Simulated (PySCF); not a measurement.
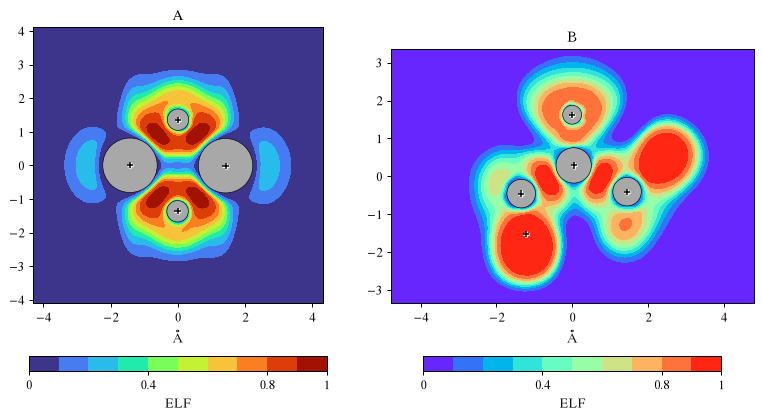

The ELF of 2 systems, each on a plane through atoms (crosses mark nuclei in the plane; grey discs cover the cores).

Level of theory: PBE0/def2-SVPD, SCF density, gas phase (PySCF 2.14.0).

System 1: C$_{4}$H$_{10}$BF (SMILES CCB(F)CC), the plane of atoms C9, B1 and F16. Geometry: PBE0-D3(BJ)/def2-SVP.

| atom | x (Å) | y (Å) | z (Å) |
| --- | --- | --- | --- |
| B | -0.4414 | -0.5082 | 0.1663 |
| C | 1.1059 | -0.6774 | -0.0537 |
| C | 1.8066 | -1.0574 | 1.2571 |
| H | 1.5523 | 0.2394 | -0.4714 |
| H | 1.2677 | -1.4814 | -0.7940 |
| H | 2.8888 | -1.1998 | 1.1141 |
| H | 1.6803 | -0.2790 | 2.0270 |
| H | 1.4014 | -1.9943 | 1.6696 |
| C | -1.2304 | 0.8482 | 0.1029 |
| C | -1.4742 | 1.2458 | -1.3596 |
| H | -0.6452 | 1.6409 | 0.6004 |
| H | -2.1923 | 0.7636 | 0.6344 |
| H | -2.0168 | 2.2007 | -1.4356 |
| H | -0.5283 | 1.3622 | -1.9126 |
| H | -2.0726 | 0.4884 | -1.8903 |
| F | -1.1361 | -1.6257 | 0.4116 |

System 2: Al$_{2}$H$_{8}$N$_{2}$ ((H2Al-mu-NH2)2), the plane of atoms Al1, N8 and Al5. Geometry: PBE0-D3(BJ)/def2-SVP.

```
atom    x (Å)    y (Å)    z (Å)
  Al  -0.3382  -0.9082   1.0497
   H  -1.7509  -1.6435   0.9561
   H   0.6945  -1.1311   2.2435
   N  -0.5691   1.0158   0.6951
  Al   0.3588   0.8927  -1.0393
   H   1.7702   1.6314  -0.9510
   H  -0.6797   1.1094  -2.2305
   N   0.5912  -1.0305  -0.6833
   H  -0.1206   1.6368   1.3698
   H  -1.5417   1.3194   0.6319
   H   0.1366  -1.6420  -1.3625
   H   1.5645  -1.3329  -0.6285
```

> Match each panel to its system.

Panel A is system 2, Al$_{2}$H$_{8}$N$_{2}$: the plane holds Al and N. Al–N (1.97 Å): the ELF peaks at about 0.95 between the atoms; a polar covalent bond. Panel B is system 1, C$_{4}$H$_{10}$BF: the plane holds B, C, H and F. B–F (1.34 Å): the ELF peaks at about 0.85 between the atoms (a polar covalent bond).

Timing: of two timed runs behind this (TDDFT PBE0/def2-SVPD; inputs of 12 to 16 atoms), the shorter took 15 s of wall time and the longer 54 s, on one thread of Arm Neoverse N1 or Arm Neoverse V2. The hosts were shared with other jobs, which can slow a run.
